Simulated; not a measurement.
CH$_{8}$OSi: several calculations on one system

**1. Relaxation**

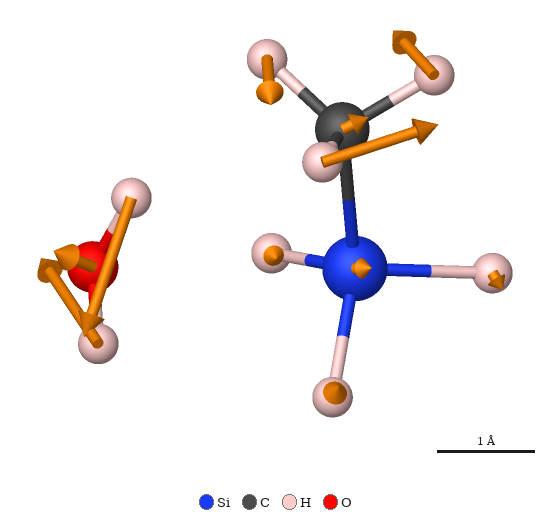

This is a relaxation of CH$_{8}$OSi. The starting structure is drawn; orange arrows show the displacements, at their true length. The two geometries are superimposed by the best rigid fit.

The picture is a ball-and-stick view, seen from a free direction.

The run was meant to prepare an end point of a later path (reaction) calculation, from a guessed geometry; whether the relaxed structure still is that end point isn't judged here.

Level of theory: RKS BLYP/6-31G*.

Input file:
```yaml
crystal:
  periodic: [false, false, false]
  atoms:
    - { symbol: Si, position_ang: [0.265638, -0.021332, 0.110555] }
    - { symbol: C, position_ang: [0.141273, -0.041454, 1.994537] }
    - { symbol: H, position_ang: [-0.521081, -0.844372, 2.36244] }
    - { symbol: H, position_ang: [1.130236, -0.225321, 2.447006] }
    - { symbol: H, position_ang: [-0.212993, 0.922156, 2.397292] }
    - { symbol: H, position_ang: [1.682849, -0.376713, -0.255341] }
    - { symbol: H, position_ang: [0.00048, 1.316608, -0.491615] }
    - { symbol: H, position_ang: [-0.580956, -1.074605, -0.535049] }
    - { symbol: O, position_ang: [-2.476796, 0.584036, 0.779514] }
    - { symbol: H, position_ang: [-2.877623, -0.2671, 0.501996] }
    - { symbol: H, position_ang: [-2.115526, 0.380097, 1.680965] }
basis:
  gaussian: { orbitals: "6-31G*" }
hamiltonian:
  xc: blyp
relax:
  f_tol: 0.03
  max_steps: 50
```

Launched with:
```bash
dft run input.yaml --threads 1 --pin off --max-ram 2048MiB --backend cpu --events-out ev --progress --plain --runs-dir out
```

Q: Which element moves most?

A: Hydrogen: up to 1.55 Å, against 0.60 Å for oxygen.

Q: What happened in the run?

A: H10 moves most after the best rigid fit: 1.55 Å. Largest moves by element: H 1.55 Å, O 0.60 Å, C 0.30 Å, Si 0.23 Å. Near-neighbour distances that change, for instance: O9–H11 0.992 → 0.981 Å, Si1–H7 1.491 → 1.501 Å, Si1–C2 1.888 → 1.895 Å, Si1–H6 1.506 → 1.500 Å. Bond angles that change, for instance: C2–Si1–H6 107.6° → 111.7°, H7–Si1–H8 110.9° → 107.4°, Si1–C2–H5 112.1° → 109.1°. Among other motions, groups turn about Si1–C2 by about 55°. The energy falls by 20.7 kJ/mol in 33 accepted moves (43 points after the start). The largest force component goes from 0.58 to 0.024 eV/Å. The line search rejected the trial steps at points 2, 8, 14, 16, 20, 24, 27, 31 and more of the run, counted from 0. The forces were under the threshold at step 36 (counted from 0), but the run went on from there. The run took 79 s on 1 thread of Arm Neoverse V2, on a shared host, peak memory 0.12 GiB.

**2. Relaxation**

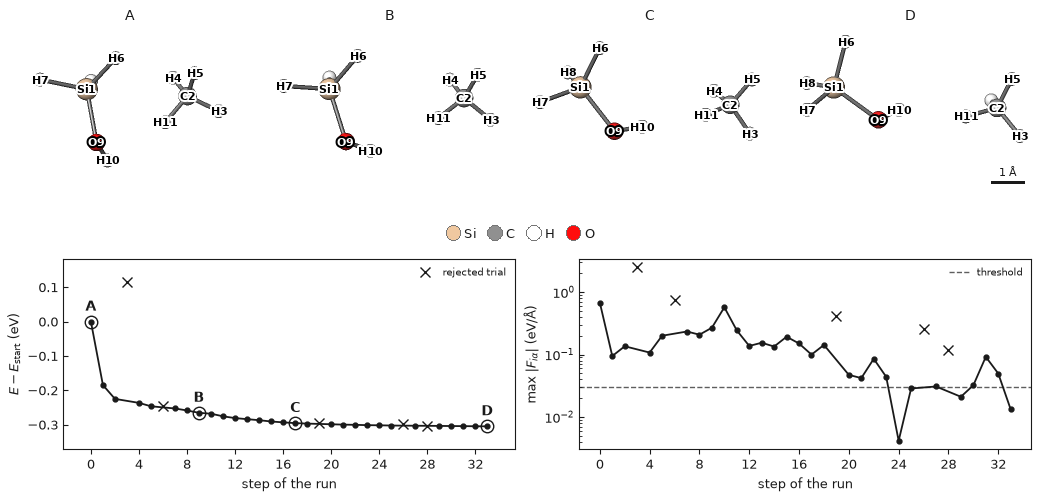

Frames of a relaxation of CH8OSi, marked on the history of the run. The picture is a ball-and-stick view, seen face on.

The run was meant to prepare an end point of a later path (reaction) calculation, from a guessed geometry; whether the relaxed structure still is that end point isn't judged here.

Method: RKS BLYP/6-31G*.

Input
```yaml
crystal:
  periodic: [false, false, false]
  atoms:
    - { symbol: Si, position_ang: [-0.401226, 0.299126, -0.460078] }
    - { symbol: C, position_ang: [-0.195886, -0.205037, 2.584235] }
    - { symbol: H, position_ang: [-0.513736, -0.588455, 3.5673] }
    - { symbol: H, position_ang: [0.335827, -1.003431, 2.047866] }
    - { symbol: H, position_ang: [0.485042, 0.646495, 2.730018] }
    - { symbol: H, position_ang: [0.614748, 1.066422, 0.314743] }
    - { symbol: H, position_ang: [-0.309801, 0.744387, -1.887444] }
    - { symbol: H, position_ang: [-0.069509, -1.16402, -0.407278] }
    - { symbol: O, position_ang: [-1.979661, 0.594073, 0.049809] }
    - { symbol: H, position_ang: [-2.446121, -0.176193, 0.427196] }
    - { symbol: H, position_ang: [-1.084177, 0.138634, 2.025934] }
basis:
  gaussian: { orbitals: "6-31G*" }
hamiltonian:
  xc: blyp
relax:
  f_tol: 0.03
  max_steps: 50
output:
  orbitals: {}
```

Launched with:
```bash
dft run input.yaml --threads 1 --pin off --max-ram 2048MiB --backend cpu --events-out ev --progress --plain --runs-dir out
```

What happens along the run?

The energy falls by 0.305 eV in 28 accepted moves (33 points after the start). Largest force component: 0.68 eV/Å at the start, 0.013 eV/Å at the end. The line search rejected the trial steps at points 3, 6, 19, 26, 28 of the run, counted from 0. The forces were under the threshold at step 24 (counted from 0), but the run went on from there. H8 moves most after the best rigid fit: 1.97 Å. Largest moves by element: H 1.97 Å, Si 1.00 Å, C 0.97 Å, O 0.89 Å. Some distances before and after: Si1–H6 1.490 → 1.502 Å, Si1–H7 1.498 → 1.491 Å. Bond angles that change, for instance: H6–Si1–H8 109.4° → 107.3°. Among other motions, groups turn about Si1–O9 by about 55°. The run took 58 s on 1 thread of Arm Neoverse V2 (shared host), peak memory 0.13 GiB. From step 0 to 9: H5 moves most (0.71 Å), energy −0.265 eV. From step 9 to 17: H10 moves most (0.84 Å), energy −0.030 eV. From step 17 to 33: H10 moves most (0.69 Å), energy −0.009 eV.

```
step  E − E(0), eV  largest force component, eV/Å      note
   0        0.0000                         0.6784          
   1       -0.1845                         0.0948          
   2       -0.2246                         0.1360          
   3        0.1160                         2.4901  rejected
   4       -0.2362                         0.1078          
   5       -0.2461                         0.2004          
   6       -0.2450                         0.7375  rejected
   7       -0.2525                         0.2344          
   8       -0.2583                         0.2083          
   9       -0.2652                         0.2694          
  10       -0.2677                         0.5725          
  11       -0.2754                         0.2442          
  12       -0.2805                         0.1376          
  14       -0.2866                         0.1346          
  15       -0.2904                         0.1933          
  16       -0.2929                         0.1506          
  17       -0.2951                         0.0999          
  18       -0.2965                         0.1428          
  20       -0.2984                         0.0473          
  21       -0.2995                         0.0421          
  22       -0.3001                         0.0856          
  23       -0.3010                         0.0440          
  25       -0.3022                         0.0287          
  26       -0.2983                         0.2553  rejected
  27       -0.3027                         0.0309          
  28       -0.3026                         0.1192  rejected
  29       -0.3032                         0.0211          
  31       -0.3038                         0.0921          
  32       -0.3042                         0.0498          
  33       -0.3045                         0.0132
```

**3. Path**

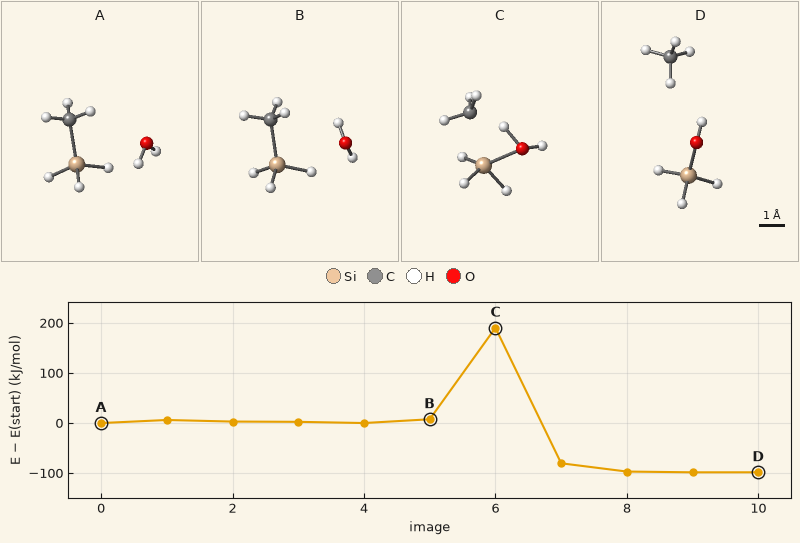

NEB run on CH₈OSi, made up at the start of CH₆Si and H$_{2}$O. Images are numbered from 0 (start) to 10 (end). Frames A to D are images 0, 5, 6, 10. A ball-and-stick model, seen at a tilt.

All numbers below come from an electronic-structure code, RKS BLYP/6-31G*. Settings: 9 movable images; climbing image; force threshold 0.03 eV/Å; iteration limit 60; starting path through a guess of the saddle point.

Q: What happens along the path, and what is the barrier?

A: The highest point, image 6, lies 190.4 kJ/mol above the start and 288.7 kJ/mol above the end; the end is at −98.3 kJ/mol relative to the start. The path has more than one stage, and so few images may leave a stage unresolved. Breaking: H–O (0.98 → 2.67 Å), C–Si (1.90 → 5.00 Å). Forming: C–H (3.74 → 1.10 Å), O–Si (3.53 → 1.69 Å). The band converged in 36 iterations. The largest component of the band force went from 73 to 0.024 eV/Å. The climbing image converged on the top of the path. Its vibrational analysis gives one imaginary mode (1177i cm⁻¹), as a transition state must have.

Limits of the set-up: the start holds two separate molecules, 2.7 Å apart at their closest, whose relative position is a soft coordinate and is computed without a dispersion correction.

Cost: 9.2 min on 1 thread of Arm Neoverse V2 (shared host), peak memory 0.12 GiB.
